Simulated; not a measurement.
## Run report: SnH5ClF2, molecular dynamics (part 1 of 3)

SnH5ClF2, computed with RKS revPBE-D4/def2-SVP.

It belongs to a series of runs on one base structure; here: dynamics from the highest image of the converged band.

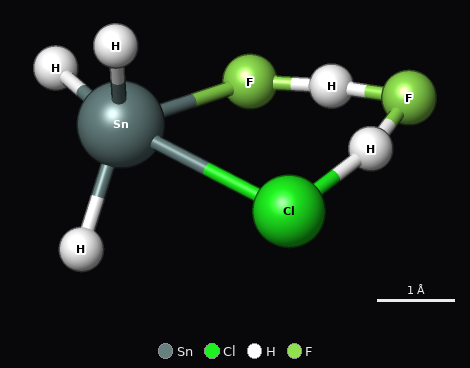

*The structure as given in the input (ball-and-stick view, seen at a tilt). Sticks mark near contacts.*

Input file
```yaml
crystal:
  periodic: [false, false, false]
  atoms:
    - { symbol: Sn, position_ang: [-1.10414, -0.809182, -0.06371] }
    - { symbol: Cl, position_ang: [1.588107, -0.91325, 0.670196] }
    - { symbol: H, position_ang: [-0.639979, -2.284921, -0.826139] }
    - { symbol: H, position_ang: [-1.408833, -0.735307, 1.628671] }
    - { symbol: H, position_ang: [-2.483682, -0.190914, -0.929558] }
    - { symbol: H, position_ang: [0.715496, 1.490672, -0.342452] }
    - { symbol: F, position_ang: [-0.277333, 1.097459, -0.737724] }
    - { symbol: H, position_ang: [1.859381, 0.62641, 0.452856] }
    - { symbol: F, position_ang: [1.750882, 1.719132, 0.147662] }
basis:
  gaussian: { orbitals: def2-SVP }
hamiltonian:
  xc: revpbe
  dispersion: d4
md:
  timestep: 0.5
  n_steps: 200
  ensemble: nve
  temperature: 300.0
  initial_velocities: maxwell_boltzmann
  seed: 9801
```

Run on 2 threads of Arm Neoverse V1, 24 GiB of memory available, shared host.

Launched with:
```bash
dft run input.yaml --threads 2 --pin off --max-ram 3072MiB --backend cpu --events-out ev --progress --plain --runs-dir out
```

The program's output
```
Engine: dft, aarch64-unknown-linux-gnu
Functional definition: revPBE
  parameter kappa = 1.245
  parameter beta = 0.06672455060314922
  exchange = pbe_x(kappa = kappa, mu = beta*pi^2/3)
  correlation = pbe_c(beta = beta)
1072 factors; their error is unknown
mean field evaluation 1: about -23855.6397 eV, gradient 3.9e1 eV
mean field evaluation 2: about -23850.3854 eV, gradient 7.0e1 eV
mean field evaluation 4: about -23858.2363 eV, gradient 3.5e0 eV
mean field evaluation 8: about -23858.2185 eV, gradient 1.3e-1 eV
mean field -23858.21850751 eV, -876.7733584698 hartree, gradient 5.7e-5 eV, S^2 0.000000; 0 other end points of the search recorded, 0 dependent functions left out
the calculation of the forces begins
reference -23858.21855607 eV, -876.7733602540 hartree; 31, 31 occupied and 66, 66 virtual orbitals, 1072 factors
md step     0: t =     0.00 fs  T =   300.0 K  F+E_penalty+E_count = -23858.69113063 eV  E_kin = 0.271446 eV  conserved = -23858.41968463 eV  (24 SCF iters)
these checks for a lower state are left out or cut short: starts, cluster_reference, orbital_swaps, neighbouring_geometries, increment
1072 factors; their error is unknown
mean field evaluation 16: about -23858.2564 eV, gradient 8.3e-1 eV
mean field -23858.21745896 eV, -876.7733199361 hartree, gradient 9.0e-6 eV, S^2 0.000000; 0 other end points of the search recorded, 0 dependent functions left out
the calculation of the forces begins
reference -23858.21750757 eV, -876.7733217225 hartree; 31, 31 occupied and 66, 66 virtual orbitals, 1072 factors
md step     1: t =     0.50 fs  T =   298.3 K  F+E_penalty+E_count = -23858.68961119 eV  E_kin = 0.269929 eV  conserved = -23858.41968215 eV  (28 SCF iters, 3 dispersion substeps)
[... from here on the SCF iterations and repeated set-up lines of each step are left out, up to the last step ...]
md step     2: t =     1.00 fs  T =   293.5 K  F+E_penalty+E_count = -23858.68525843 eV  E_kin = 0.265595 eV  conserved = -23858.41966386 eV  (29 SCF iters, 3 dispersion substeps)
md step     3: t =     1.50 fs  T =   286.0 K  F+E_penalty+E_count = -23858.67839110 eV  E_kin = 0.258759 eV  conserved = -23858.41963190 eV  (29 SCF iters, 3 dispersion substeps)
md step     4: t =     2.00 fs  T =   276.2 K  F+E_penalty+E_count = -23858.66954501 eV  E_kin = 0.249955 eV  conserved = -23858.41959006 eV  (29 SCF iters, 3 dispersion substeps)
md step     5: t =     2.50 fs  T =   265.1 K  F+E_penalty+E_count = -23858.65941288 eV  E_kin = 0.239870 eV  conserved = -23858.41954275 eV  (29 SCF iters, 3 dispersion substeps)
md step     6: t =     3.00 fs  T =   253.4 K  F+E_penalty+E_count = -23858.64876649 eV  E_kin = 0.229270 eV  conserved = -23858.41949607 eV  (29 SCF iters, 3 dispersion substeps)
md step     7: t =     3.50 fs  T =   241.9 K  F+E_penalty+E_count = -23858.63836407 eV  E_kin = 0.218909 eV  conserved = -23858.41945554 eV  (29 SCF iters, 3 dispersion substeps)
md step     8: t =     4.00 fs  T =   231.5 K  F+E_penalty+E_count = -23858.62885938 eV  E_kin = 0.209433 eV  conserved = -23858.41942622 eV  (29 SCF iters, 3 dispersion substeps)
md step     9: t =     4.50 fs  T =   222.5 K  F+E_penalty+E_count = -23858.62072204 eV  E_kin = 0.201310 eV  conserved = -23858.41941166 eV  (29 SCF iters, 3 dispersion substeps)
md step    10: t =     5.00 fs  T =   215.3 K  F+E_penalty+E_count = -23858.61418307 eV  E_kin = 0.194770 eV  conserved = -23858.41941309 eV  (29 SCF iters, 3 dispersion substeps)
md step    11: t =     5.50 fs  T =   209.8 K  F+E_penalty+E_count = -23858.60921600 eV  E_kin = 0.189786 eV  conserved = -23858.41942958 eV  (30 SCF iters, 3 dispersion substeps)
md step    12: t =     6.00 fs  T =   205.7 K  F+E_penalty+E_count = -23858.60555600 eV  E_kin = 0.186098 eV  conserved = -23858.41945769 eV  (28 SCF iters, 3 dispersion substeps)
md step    13: t =     6.50 fs  T =   202.5 K  F+E_penalty+E_count = -23858.60275538 eV  E_kin = 0.183263 eV  conserved = -23858.41949247 eV  (29 SCF iters, 3 dispersion substeps)
md step    14: t =     7.00 fs  T =   199.7 K  F+E_penalty+E_count = -23858.60026474 eV  E_kin = 0.180737 eV  conserved = -23858.41952802 eV  (29 SCF iters, 3 dispersion substeps)
md step    15: t =     7.50 fs  T =   196.7 K  F+E_penalty+E_count = -23858.59752825 eV  E_kin = 0.177970 eV  conserved = -23858.41955863 eV  (29 SCF iters, 3 dispersion substeps)
md step    16: t =     8.00 fs  T =   192.9 K  F+E_penalty+E_count = -23858.59407910 eV  E_kin = 0.174500 eV  conserved = -23858.41957868 eV  (27 SCF iters, 3 dispersion substeps)
md step    17: t =     8.50 fs  T =   187.9 K  F+E_penalty+E_count = -23858.58962667 eV  E_kin = 0.170043 eV  conserved = -23858.41958392 eV  (30 SCF iters, 3 dispersion substeps)
md step    18: t =     9.00 fs  T =   181.9 K  F+E_penalty+E_count = -23858.58412319 eV  E_kin = 0.164551 eV  conserved = -23858.41957173 eV  (30 SCF iters, 3 dispersion substeps)
md step    19: t =     9.50 fs  T =   174.9 K  F+E_penalty+E_count = -23858.57780036 eV  E_kin = 0.158258 eV  conserved = -23858.41954215 eV  (30 SCF iters, 3 dispersion substeps)
md step    20: t =    10.00 fs  T =   167.6 K  F+E_penalty+E_count = -23858.57116219 eV  E_kin = 0.151663 eV  conserved = -23858.41949877 eV  (29 SCF iters, 3 dispersion substeps)
md step    21: t =    10.50 fs  T =   160.8 K  F+E_penalty+E_count = -23858.56492152 eV  E_kin = 0.145472 eV  conserved = -23858.41944926 eV  (29 SCF iters, 3 dispersion substeps)
md step    22: t =    11.00 fs  T =   155.2 K  F+E_penalty+E_count = -23858.55987530 eV  E_kin = 0.140471 eV  conserved = -23858.41940455 eV  (29 SCF iters, 3 dispersion substeps)
md step    23: t =    11.50 fs  T =   151.8 K  F+E_penalty+E_count = -23858.55673220 eV  E_kin = 0.137356 eV  conserved = -23858.41937656 eV  (29 SCF iters, 3 dispersion substeps)
md step    24: t =    12.00 fs  T =   150.9 K  F+E_penalty+E_count = -23858.55593023 eV  E_kin = 0.136556 eV  conserved = -23858.41937445 eV  (29 SCF iters, 3 dispersion substeps)
md step    25: t =    12.50 fs  T =   152.6 K  F+E_penalty+E_count = -23858.55750053 eV  E_kin = 0.138100 eV  conserved = -23858.41940087 eV  (29 SCF iters, 3 dispersion substeps)
md step    26: t =    13.00 fs  T =   156.5 K  F+E_penalty+E_count = -23858.56103188 eV  E_kin = 0.141582 eV  conserved = -23858.41945019 eV  (29 SCF iters, 3 dispersion substeps)
md step    27: t =    13.50 fs  T =   161.6 K  F+E_penalty+E_count = -23858.56576191 eV  E_kin = 0.146252 eV  conserved = -23858.41950956 eV  (29 SCF iters, 3 dispersion substeps)
md step    28: t =    14.00 fs  T =   167.1 K  F+E_penalty+E_count = -23858.57077735 eV  E_kin = 0.151215 eV  conserved = -23858.41956272 eV  (29 SCF iters, 3 dispersion substeps)
md step    29: t =    14.50 fs  T =   172.0 K  F+E_penalty+E_count = -23858.57526575 eV  E_kin = 0.155671 eV  conserved = -23858.41959494 eV  (29 SCF iters, 3 dispersion substeps)
md step    30: t =    15.00 fs  T =   175.9 K  F+E_penalty+E_count = -23858.57874204 eV  E_kin = 0.159144 eV  conserved = -23858.41959759 eV  (29 SCF iters, 3 dispersion substeps)
md step    31: t =    15.50 fs  T =   178.6 K  F+E_penalty+E_count = -23858.58118012 eV  E_kin = 0.161609 eV  conserved = -23858.41957098 eV  (29 SCF iters, 3 dispersion substeps)
md step    32: t =    16.00 fs  T =   180.7 K  F+E_penalty+E_count = -23858.58300577 eV  E_kin = 0.163481 eV  conserved = -23858.41952467 eV  (29 SCF iters, 3 dispersion substeps)
md step    33: t =    16.50 fs  T =   182.9 K  F+E_penalty+E_count = -23858.58494699 eV  E_kin = 0.165472 eV  conserved = -23858.41947490 eV  (29 SCF iters, 3 dispersion substeps)
md step    34: t =    17.00 fs  T =   186.1 K  F+E_penalty+E_count = -23858.58778254 eV  E_kin = 0.168343 eV  conserved = -23858.41943925 eV  (29 SCF iters, 3 dispersion substeps)
md step    35: t =    17.50 fs  T =   190.8 K  F+E_penalty+E_count = -23858.59206969 eV  E_kin = 0.172639 eV  conserved = -23858.41943091 eV  (26 SCF iters, 3 dispersion substeps)
md step    36: t =    18.00 fs  T =   197.3 K  F+E_penalty+E_count = -23858.59794343 eV  E_kin = 0.178490 eV  conserved = -23858.41945310 eV  (29 SCF iters, 3 dispersion substeps)
md step    37: t =    18.50 fs  T =   205.1 K  F+E_penalty+E_count = -23858.60506001 eV  E_kin = 0.185561 eV  conserved = -23858.41949936 eV  (29 SCF iters, 3 dispersion substeps)
md step    38: t =    19.00 fs  T =   213.5 K  F+E_penalty+E_count = -23858.61269368 eV  E_kin = 0.193137 eV  conserved = -23858.41955630 eV  (29 SCF iters, 3 dispersion substeps)
md step    39: t =    19.50 fs  T =   221.4 K  F+E_penalty+E_count = -23858.61994134 eV  E_kin = 0.200332 eV  conserved = -23858.41960913 eV  (29 SCF iters, 3 dispersion substeps)
md step    40: t =    20.00 fs  T =   228.0 K  F+E_penalty+E_count = -23858.62595409 eV  E_kin = 0.206308 eV  conserved = -23858.41964604 eV  (29 SCF iters, 3 dispersion substeps)
md step    41: t =    20.50 fs  T =   232.6 K  F+E_penalty+E_count = -23858.63012470 eV  E_kin = 0.210464 eV  conserved = -23858.41966085 eV  (29 SCF iters, 3 dispersion substeps)
md step    42: t =    21.00 fs  T =   234.9 K  F+E_penalty+E_count = -23858.63219125 eV  E_kin = 0.212538 eV  conserved = -23858.41965290 eV  (29 SCF iters, 3 dispersion substeps)
md step    43: t =    21.50 fs  T =   235.0 K  F+E_penalty+E_count = -23858.63225422 eV  E_kin = 0.212629 eV  conserved = -23858.41962550 eV  (29 SCF iters, 3 dispersion substeps)
md step    44: t =    22.00 fs  T =   233.4 K  F+E_penalty+E_count = -23858.63072762 eV  E_kin = 0.211143 eV  conserved = -23858.41958478 eV  (29 SCF iters, 3 dispersion substeps)
md step    45: t =    22.50 fs  T =   230.7 K  F+E_penalty+E_count = -23858.62824787 eV  E_kin = 0.208710 eV  conserved = -23858.41953741 eV  (29 SCF iters, 3 dispersion substeps)
md step    46: t =    23.00 fs  T =   227.8 K  F+E_penalty+E_count = -23858.62556517 eV  E_kin = 0.206075 eV  conserved = -23858.41949036 eV  (29 SCF iters, 3 dispersion substeps)
md step    47: t =    23.50 fs  T =   225.4 K  F+E_penalty+E_count = -23858.62342896 eV  E_kin = 0.203979 eV  conserved = -23858.41945039 eV  (28 SCF iters, 3 dispersion substeps)
md step    48: t =    24.00 fs  T =   224.4 K  F+E_penalty+E_count = -23858.62247611 eV  E_kin = 0.203052 eV  conserved = -23858.41942395 eV  (29 SCF iters, 3 dispersion substeps)
md step    49: t =    24.50 fs  T =   225.1 K  F+E_penalty+E_count = -23858.62312662 eV  E_kin = 0.203710 eV  conserved = -23858.41941658 eV  (29 SCF iters, 3 dispersion substeps)
md step    50: t =    25.00 fs  T =   227.7 K  F+E_penalty+E_count = -23858.62549460 eV  E_kin = 0.206062 eV  conserved = -23858.41943237 eV  (29 SCF iters, 3 dispersion substeps)
md step    51: t =    25.50 fs  T =   231.9 K  F+E_penalty+E_count = -23858.62932612 eV  E_kin = 0.209853 eV  conserved = -23858.41947286 eV  (29 SCF iters, 3 dispersion substeps)
md step    52: t =    26.00 fs  T =   237.0 K  F+E_penalty+E_count = -23858.63398175 eV  E_kin = 0.214446 eV  conserved = -23858.41953564 eV  (29 SCF iters, 3 dispersion substeps)
md step    53: t =    26.50 fs  T =   241.9 K  F+E_penalty+E_count = -23858.63848521 eV  E_kin = 0.218873 eV  conserved = -23858.41961260 eV  (26 SCF iters, 3 dispersion substeps)
md step    54: t =    27.00 fs  T =   245.3 K  F+E_penalty+E_count = -23858.64165998 eV  E_kin = 0.221970 eV  conserved = -23858.41968957 eV  (29 SCF iters, 3 dispersion substeps)
md step    55: t =    27.50 fs  T =   246.0 K  F+E_penalty+E_count = -23858.64236362 eV  E_kin = 0.222617 eV  conserved = -23858.41974630 eV  (29 SCF iters, 3 dispersion substeps)
md step    56: t =    28.00 fs  T =   243.2 K  F+E_penalty+E_count = -23858.63980775 eV  E_kin = 0.220048 eV  conserved = -23858.41976013 eV  (29 SCF iters, 3 dispersion substeps)
md step    57: t =    28.50 fs  T =   236.7 K  F+E_penalty+E_count = -23858.63390205 eV  E_kin = 0.214188 eV  conserved = -23858.41971367 eV  (29 SCF iters, 3 dispersion substeps)
md step    58: t =    29.00 fs  T =   227.6 K  F+E_penalty+E_count = -23858.62549826 eV  E_kin = 0.205892 eV  conserved = -23858.41960614 eV  (29 SCF iters, 3 dispersion substeps)
md step    59: t =    29.50 fs  T =   217.6 K  F+E_penalty+E_count = -23858.61636698 eV  E_kin = 0.196904 eV  conserved = -23858.41946340 eV  (28 SCF iters, 3 dispersion substeps)
md step    60: t =    30.00 fs  T =   209.4 K  F+E_penalty+E_count = -23858.60878018 eV  E_kin = 0.189446 eV  conserved = -23858.41933400 eV  (28 SCF iters, 3 dispersion substeps)
md step    61: t =    30.50 fs  T =   205.0 K  F+E_penalty+E_count = -23858.60476154 eV  E_kin = 0.185492 eV  conserved = -23858.41926966 eV  (27 SCF iters, 3 dispersion substeps)
md step    62: t =    31.00 fs  T =   205.6 K  F+E_penalty+E_count = -23858.60530824 eV  E_kin = 0.186012 eV  conserved = -23858.41929655 eV  (28 SCF iters, 3 dispersion substeps)
md step    63: t =    31.50 fs  T =   210.7 K  F+E_penalty+E_count = -23858.61000315 eV  E_kin = 0.190604 eV  conserved = -23858.41939900 eV  (29 SCF iters, 3 dispersion substeps)
md step    64: t =    32.00 fs  T =   218.5 K  F+E_penalty+E_count = -23858.61724937 eV  E_kin = 0.197720 eV  conserved = -23858.41952968 eV  (28 SCF iters, 3 dispersion substeps)
md step    65: t =    32.50 fs  T =   226.9 K  F+E_penalty+E_count = -23858.62498268 eV  E_kin = 0.205346 eV  conserved = -23858.41963682 eV  (28 SCF iters, 3 dispersion substeps)
md step    66: t =    33.00 fs  T =   234.0 K  F+E_penalty+E_count = -23858.63146056 eV  E_kin = 0.211772 eV  conserved = -23858.41968895 eV  (28 SCF iters, 3 dispersion substeps)
md step    67: t =    33.50 fs  T =   238.8 K  F+E_penalty+E_count = -23858.63576438 eV  E_kin = 0.216082 eV  conserved = -23858.41968193 eV  (28 SCF iters, 3 dispersion substeps)
md step    68: t =    34.00 fs  T =   241.2 K  F+E_penalty+E_count = -23858.63789294 eV  E_kin = 0.218261 eV  conserved = -23858.41963147 eV  (28 SCF iters, 3 dispersion substeps)
md step    69: t =    34.50 fs  T =   242.0 K  F+E_penalty+E_count = -23858.63854327 eV  E_kin = 0.218982 eV  conserved = -23858.41956113 eV  (28 SCF iters, 3 dispersion substeps)
md step    70: t =    35.00 fs  T =   242.3 K  F+E_penalty+E_count = -23858.63875694 eV  E_kin = 0.219265 eV  conserved = -23858.41949242 eV  (27 SCF iters, 3 dispersion substeps)
md step    71: t =    35.50 fs  T =   243.3 K  F+E_penalty+E_count = -23858.63958278 eV  E_kin = 0.220143 eV  conserved = -23858.41944006 eV  (28 SCF iters, 3 dispersion substeps)
md step    72: t =    36.00 fs  T =   245.8 K  F+E_penalty+E_count = -23858.64183743 eV  E_kin = 0.222426 eV  conserved = -23858.41941093 eV  (26 SCF iters, 3 dispersion substeps)
md step    73: t =    36.50 fs  T =   250.4 K  F+E_penalty+E_count = -23858.64598483 eV  E_kin = 0.226579 eV  conserved = -23858.41940563 eV  (28 SCF iters, 3 dispersion substeps)
md step    74: t =    37.00 fs  T =   257.2 K  F+E_penalty+E_count = -23858.65211714 eV  E_kin = 0.232696 eV  conserved = -23858.41942082 eV  (27 SCF iters, 3 dispersion substeps)
md step    75: t =    37.50 fs  T =   265.9 K  F+E_penalty+E_count = -23858.66000204 eV  E_kin = 0.240551 eV  conserved = -23858.41945120 eV  (27 SCF iters, 3 dispersion substeps)
md step    76: t =    38.00 fs  T =   275.9 K  F+E_penalty+E_count = -23858.66916272 eV  E_kin = 0.249671 eV  conserved = -23858.41949171 eV  (28 SCF iters, 3 dispersion substeps)
md step    77: t =    38.50 fs  T =   286.7 K  F+E_penalty+E_count = -23858.67896311 eV  E_kin = 0.259426 eV  conserved = -23858.41953753 eV  (29 SCF iters, 3 dispersion substeps)
md step    78: t =    39.00 fs  T =   297.4 K  F+E_penalty+E_count = -23858.68869150 eV  E_kin = 0.269108 eV  conserved = -23858.41958385 eV  (28 SCF iters, 3 dispersion substeps)
md step    79: t =    39.50 fs  T =   307.3 K  F+E_penalty+E_count = -23858.69764717 eV  E_kin = 0.278023 eV  conserved = -23858.41962454 eV  (29 SCF iters, 3 dispersion substeps)
md step    80: t =    40.00 fs  T =   315.6 K  F+E_penalty+E_count = -23858.70524592 eV  E_kin = 0.285595 eV  conserved = -23858.41965129 eV  (29 SCF iters, 3 dispersion substeps)
md step    81: t =    40.50 fs  T =   322.2 K  F+E_penalty+E_count = -23858.71115303 eV  E_kin = 0.291499 eV  conserved = -23858.41965420 eV  (29 SCF iters, 3 dispersion substeps)
md step    82: t =    41.00 fs  T =   326.9 K  F+E_penalty+E_count = -23858.71542828 eV  E_kin = 0.295802 eV  conserved = -23858.41962616 eV  (30 SCF iters, 3 dispersion substeps)
md step    83: t =    41.50 fs  T =   330.5 K  F+E_penalty+E_count = -23858.71862093 eV  E_kin = 0.299052 eV  conserved = -23858.41956863 eV  (30 SCF iters, 3 dispersion substeps)
md step    84: t =    42.00 fs  T =   334.0 K  F+E_penalty+E_count = -23858.72172101 eV  E_kin = 0.302223 eV  conserved = -23858.41949794 eV  (30 SCF iters, 3 dispersion substeps)
md step    85: t =    42.50 fs  T =   338.7 K  F+E_penalty+E_count = -23858.72588659 eV  E_kin = 0.306442 eV  conserved = -23858.41944452 eV  (30 SCF iters, 3 dispersion substeps)
md step    86: t =    43.00 fs  T =   345.4 K  F+E_penalty+E_count = -23858.73197869 eV  E_kin = 0.312540 eV  conserved = -23858.41943871 eV  (30 SCF iters, 3 dispersion substeps)
md step    87: t =    43.50 fs  T =   354.3 K  F+E_penalty+E_count = -23858.74011053 eV  E_kin = 0.320619 eV  conserved = -23858.41949111 eV  (29 SCF iters, 3 dispersion substeps)
```

Run time: the revPBE-D4/def2-SVP dynamics run behind this (9 atoms in its input) took 5.3 min on 2 threads of Arm Neoverse V1. The machine was shared with other jobs. The program was a development build.
